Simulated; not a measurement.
The calculation's input:

```
crystal:
  lattice:
    - [3.377369002, 0.0, 0.0]
    - [-1.688684501, 2.9248873537, 0.0]
    - [0.0, 0.0, 23.9854216908]
  atoms:
    - { symbol: Nb, position: [0.0, 0.0, 0.2601451303] }
    - { symbol: S, position: [0.3333333333, 0.6666666667, 0.322646529] }
    - { symbol: Se, position: [0.3333333333, 0.6666666667, 0.1876139623] }
    - { symbol: Nb, position: [0.8333333333, 1.6666666667, 0.5212359407] }
    - { symbol: S, position: [0.5, 1.0, 0.5843590215] }
    - { symbol: Se, position: [0.5, 1.0, 0.4493045389] }
basis:
  ecutwfc: 420
kpoints:
  mp_grid: { grid: [12, 12, 1] }
hamiltonian:
  xc: pbe
  dispersion: d3bj
scf:
  occupations: { method: gaussian, width: 0.1 }
output:
  forces: true
  eigenvalues: true
  write_density: true
  write_potential: true
  elf: true
  volumetric_format: npy
relax:
  adjacent_minimum: "off"
  f_tol: 0.003
  max_steps: 20
  constraints: [{ site: 2 }, { sites: [0, 1, 3, 4, 5], fix: xy }]
efield:
  axis: 3
  dipole_correction: true
  ramp_width: 0.04
```

Command:

```sh
dft run input.yaml --threads 1 --pin off --max-ram 3072MiB --backend cpu --events-out ev --progress --plain --runs-dir out
```

The fields are those of the relaxed geometry.

Theory: DFT PBE+D3(BJ), scalar-relativistic, plane waves, PAW.

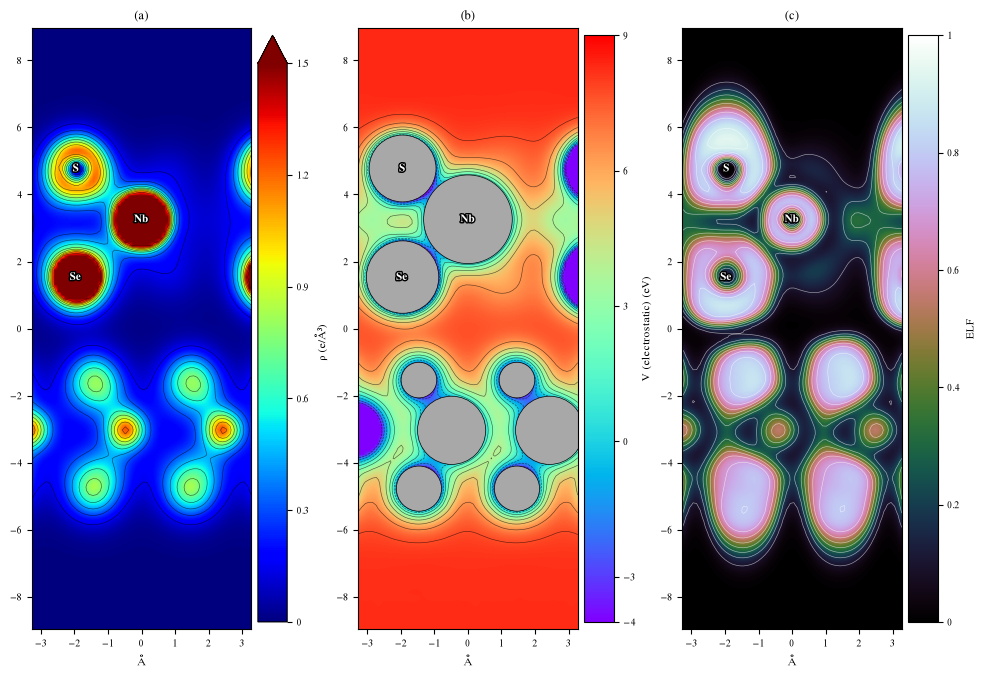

NbSeS (slab). (a) valence electron density; (b) electrostatic potential (local pseudopotential plus Hartree) felt by an electron; (c) electron localisation function on the (110) plane of the calculation cell, a cut from vacuum to vacuum. Grey discs cover the atomic cores in the potential map.

Core electrons are frozen (PAW), and the valence fields are smoothed inside the atomic spheres.

> Describe what can be read from this map.

The plane passes through Nb, S and Se nuclei.
Atoms just off the plane (Nb, 0.8 Å away, S, 0.8 Å away and Se, 0.8 Å away) can leave unmarked features too.
Nb–S (2.47 Å): ρ at the midpoint is about 0.53 e/Å³; the ELF peaks at about 0.85 in the valence shell of S, 0.8 Å from its nucleus, and is about 0.45 at the midpoint.
Nb–Se (2.60 Å): ρ at the midpoint is about 0.47 e/Å³; the ELF is about 0.50 at the midpoint.
The density dies away to nearly zero in the vacuum.
The features right at Nb lie inside the PAW spheres, where the map follows smoothed inner orbitals and isn't to be read closely.
Outside the cores the potential energy rises away from the atoms and is highest in the vacuum; its zero is arbitrary.

Timing: the PBE+D3(BJ) relaxation behind this (6 atoms in its input) needed 3.2 min on one thread of Arm Neoverse V1, with a peak memory of 0.63 GiB. The host was shared with other jobs. The program was a development build.
